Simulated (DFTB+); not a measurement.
Run report: C₄H₇P, excited-state calculation

C₄H₇P, SMILES CC(C)C#P, computed with DFTB2, R-SCC (DFTB+ 25.1).

The geometry comes from this level: GFN2-xTB.

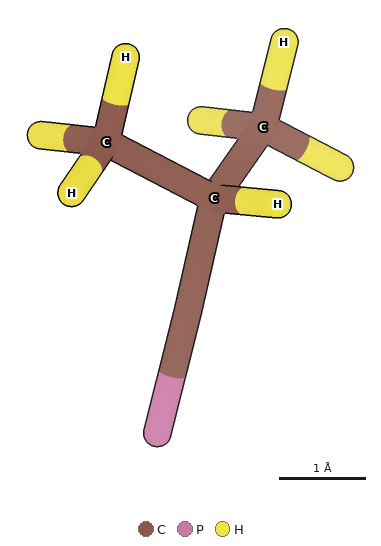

The structure (stick view, seen at a tilt).

## The input (dftb_in.hsd)
```
Geometry = GenFormat {
  <<< "geo.gen"
}

Hamiltonian = DFTB {
  SCC = Yes
  SlaterKosterFiles = Type2FileNames {
    Prefix = "slakos/"
    Separator = ""
    Suffix = ".spl"
    LowerCaseTypeName = Yes
  }
  MaxAngularMomentum {
    C = "p"
    P = "d"
    H = "s"
  }
  Charge = 0
  SCCTolerance = 1e-08
}

ExcitedState {
  Casida {
    NrOfExcitations = 3
    Symmetry = Singlet
    Diagonaliser = Stratmann {}
  }
}

Options {
  WriteResultsTag = Yes
}

InputVersion = 25.1
```

## File geo.gen
```
12 C
C P H
   1  1     -1.238150     -0.462310      0.326860
   2  1      0.041480      0.380370      0.272780
   3  1      1.266660     -0.497640     -0.007010
   4  1     -0.080470      1.397910     -0.748700
   5  2     -0.211990      2.457700     -1.874220
   6  3     -2.100830      0.167200      0.534370
   7  3     -1.398100     -0.963170     -0.625800
   8  3     -1.157910     -1.214570      1.108630
   9  3      0.177740      0.877580      1.243670
  10  3      2.170240      0.107480     -0.039200
  11  3      1.155500     -1.002560     -0.964450
  12  3      1.375820     -1.247990      0.773060
```

Launched with:
```bash
dftb+ > dftb.out
```

## What the program printed
```
|  DFTB+ development version (commit: a23bfb2)

Reading input file 'dftb_in.hsd'
Parser version: 14

--------------------------------------------------------------------------------
Reading SK-files:
./slakos/cc.spl
./slakos/cp.spl
./slakos/ch.spl
./slakos/pp.spl
./slakos/ph.spl
./slakos/hh.spl
Done.

Processed input in HSD format written to 'dftb_pin.hsd'

Starting initialization...
--------------------------------------------------------------------------------
OpenMP threads:              1
Chosen random seed:          385915290
Current stacksize:           unlimited
Mode:                        Static calculation
Self consistent charges:     Yes
SCC-tolerance:                 0.100000E-07
Max. scc iterations:                    100
Shell resolved Hubbard:      No
Spin polarisation:           No
Nr. of up electrons:            14.000000
Nr. of down electrons:          14.000000
Periodic boundaries:         No
Electronic solver:           Relatively robust
Casida solver:               Stratmann, SubSpace:   20
Mixer:                       Broyden mixer
Mixing parameter:                  0.200000
Nr. of chrg. vec. in memory:            100
Max. SCC-cycles:                        100
Electronic temperature:              0.100000E-07 H      0.272114E-06 eV
Initial charges:             Set automatically (system chrg:   0.000E+00)
Included shells:             C:  s, p
                             P:  s, p, d
                             H:  s
Extra options:
                             Mulliken analysis

--------------------------------------------------------------------------------

***  Geometry step: 0

 iSCC Total electronic   Diff electronic      SCC error
    1   -0.11502118E+02    0.00000000E+00    0.24453636E+00
    2   -0.11503147E+02   -0.11502118E+02    0.18124253E+00
    3   -0.11504107E+02   -0.10281364E-02    0.15104342E-01
    4   -0.11504128E+02   -0.96015740E-03    0.83789882E-02
    5   -0.11504133E+02   -0.21512797E-04    0.14569874E-02
    6   -0.11504133E+02   -0.50287197E-05    0.62080770E-03
    7   -0.11504133E+02   -0.10333708E-06    0.25598548E-04
    8   -0.11504133E+02   -0.20726738E-07    0.15272664E-04
    9   -0.11504133E+02   -0.56093796E-10    0.34241679E-06
   10   -0.11504133E+02   -0.45064397E-10    0.28435132E-07
   11   -0.11504133E+02   -0.88817842E-14    0.93822949E-08

>> Stratmann diagonalisation of response matrix
   Total dimension of A+B:    252 inital subspace:     60
   Iteration  Subspace dimension
        1              63
        2              69
        3              70
>> Stratmann converged

Total Energy:                      -11.2694495993 H         -306.6573 eV
Extrapolated to 0K:                -11.2694495993 H         -306.6573 eV
Total Mermin free energy:          -11.2694495993 H         -306.6573 eV
Force related energy:              -11.2694495993 H         -306.6573 eV

--------------------------------------------------------------------------------
--------------------------------------------------------------------------------
--------------------------------------------------------------------------------
Missing                                +       0.01 (100.0%)       0.01 (100.0%)
Total                                  =       0.01 (100.0%)       0.01 (100.0%)
--------------------------------------------------------------------------------
```

## File detailed.out
```
Fermi distribution function

Calculation with static geometry

********************************************************************************
 iSCC Total electronic   Diff electronic      SCC error
   11   -0.11504133E+02   -0.88817842E-14    0.93822949E-08
********************************************************************************

 Total charge:    -0.00000000

 Atomic gross charges (e)
 Atom           Charge
    1      -0.18947089
    2       0.06040482
    3      -0.18941222
    4      -0.09154984
    5      -0.04613940
    6       0.06728028
    7       0.06916992
    8       0.06140146
    9       0.06046887
   10       0.06731329
   11       0.06913300
   12       0.06140072

Nr. of electrons (up):     28.00000000
Atom populations (up)
 Atom       Population
    1       4.18947089
    2       3.93959518
    3       4.18941222
    4       4.09154984
    5       5.04613940
    6       0.93271972
    7       0.93083008
    8       0.93859854
    9       0.93953113
   10       0.93268671
   11       0.93086700
   12       0.93859928

l-shell populations (up)
 Atom Sh.   l       Population
    1   1   0       1.25975332
    1   2   1       2.92971757
    2   1   0       1.17402296
    2   2   1       2.76557223
    3   1   0       1.25973376
    3   2   1       2.92967846
    4   1   0       1.32188005
    4   2   1       2.76966978
    5   1   0       1.77488823
    5   2   1       3.11397356
    5   3   2       0.15727761
    6   1   0       0.93271972
    7   1   0       0.93083008
    8   1   0       0.93859854
    9   1   0       0.93953113
   10   1   0       0.93268671
   11   1   0       0.93086700
   12   1   0       0.93859928

Orbital populations (up)
 Atom Sh.   l   m       Population  Label
    1   1   0   0       1.25975332  s
    1   2   1  -1       0.97523351  p_y
    1   2   1   0       0.98889978  p_z
    1   2   1   1       0.96558428  p_x
    2   1   0   0       1.17402296  s
    2   2   1  -1       0.91487343  p_y
    2   2   1   0       0.93068468  p_z
    2   2   1   1       0.92001411  p_x
    3   1   0   0       1.25973376  s
    3   2   1  -1       0.97415145  p_y
    3   2   1   0       0.98879216  p_z
    3   2   1   1       0.96673485  p_x
    4   1   0   0       1.32188005  s
    4   2   1  -1       0.91618871  p_y
    4   2   1   0       0.91817376  p_z
    4   2   1   1       0.93530731  p_x
    5   1   0   0       1.77488823  s
    5   2   1  -1       1.05180873  p_y
    5   2   1   0       1.03914555  p_z
    5   2   1   1       1.02301929  p_x
    5   3   2  -2       0.03456437  d_xy
    5   3   2  -1       0.00585081  d_yz
    5   3   2   0       0.05702169  d_z2
    5   3   2   1       0.03929558  d_xz
    5   3   2   2       0.02054517  d_x2-y2
    6   1   0   0       0.93271972  s
    7   1   0   0       0.93083008  s
    8   1   0   0       0.93859854  s
    9   1   0   0       0.93953113  s
   10   1   0   0       0.93268671  s
   11   1   0   0       0.93086700  s
   12   1   0   0       0.93859928  s

Fermi level:                        -0.1720977375 H           -4.6830 eV
Band energy:                       -11.2211782917 H         -305.3438 eV
TS:                                  0.0000000000 H            0.0000 eV
Band free energy (E-TS):           -11.2211782917 H         -305.3438 eV
Extrapolated E(0K):                -11.2211782917 H         -305.3438 eV
Input / Output electrons (q):     28.0000000000     28.0000000000

Energy H0:                         -11.5077520054 H         -313.1419 eV
Energy SCC:                          0.0036185485 H            0.0985 eV
Total Electronic energy:           -11.5041334569 H         -313.0434 eV
Repulsive energy:                    0.2346838576 H            6.3861 eV
Total energy:                      -11.2694495993 H         -306.6573 eV
Extrapolated to 0:                 -11.2694495993 H         -306.6573 eV
Total Mermin free energy:          -11.2694495993 H         -306.6573 eV
Force related energy:              -11.2694495993 H         -306.6573 eV

Non-constrained calculation

SCC converged

Dipole moment:    0.04983430   -0.47645951    0.42516301 au
Dipole moment:    0.12666616   -1.21103939    1.08065667 Debye
```

## File band.out
```
 KPT            1  SPIN            1  KWEIGHT    1.0000000000000000
     1    -18.7424  2.00000
     2    -16.3006  2.00000
     3    -15.6818  2.00000
     4    -13.8127  2.00000
     5    -11.4005  2.00000
     6    -10.4460  2.00000
     7     -9.8131  2.00000
     8     -9.3343  2.00000
     9     -9.1230  2.00000
    10     -8.5135  2.00000
    11     -8.4499  2.00000
    12     -7.8196  2.00000
    13     -6.6366  2.00000
    14     -6.5979  2.00000
    15     -2.7681  0.00000
    16     -2.7636  0.00000
    17     -0.1279  0.00000
    18      1.1879  0.00000
    19      1.1880  0.00000
    20      5.0635  0.00000
    21      5.1020  0.00000
    22      7.8318  0.00000
    23      8.2522  0.00000
    24      8.8336  0.00000
    25      9.6091  0.00000
    26     10.9853  0.00000
    27     11.0998  0.00000
    28     12.3353  0.00000
    29     14.7712  0.00000
    30     15.6304  0.00000
    31     16.6639  0.00000
    32     43.3157  0.00000
```

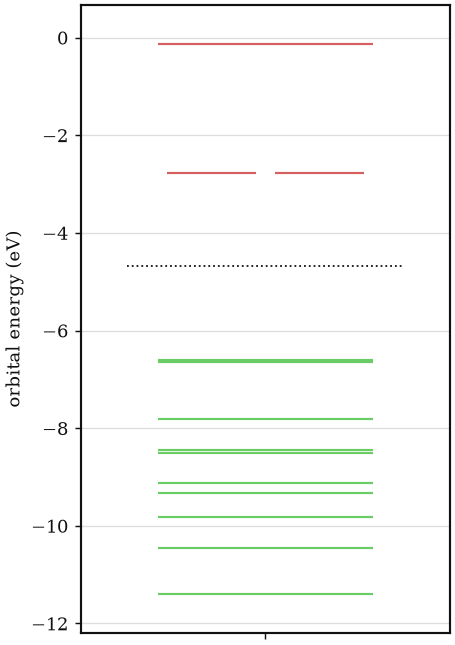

Orbital energies near the frontier; the dotted line parts filled from empty levels, and levels within 0.02 eV of each other stand side by side. Highest filled −6.60 eV, lowest empty −2.77 eV, 3.83 eV apart.

## Results in brief

```tsv
quantity	value
outcome	converged
Mermin free energy	−11.269450 hartree
basis functions	32
HOMO	−6.60 eV
LUMO	−2.77 eV
dipole moment	1.63 D
lowest excitation	3.83 eV
hardware	1 thread of Intel Xeon (Granite Rapids), 32 GiB of memory available, shared host
peak memory	0.07 GiB
```

Settings chosen away from the usual ones: roots.

The DFTB+ run behind this (12 atoms in its input) took 0.06 s of wall time on one thread of Intel Xeon 6975P-C (Granite Rapids). The machine was shared with other jobs.
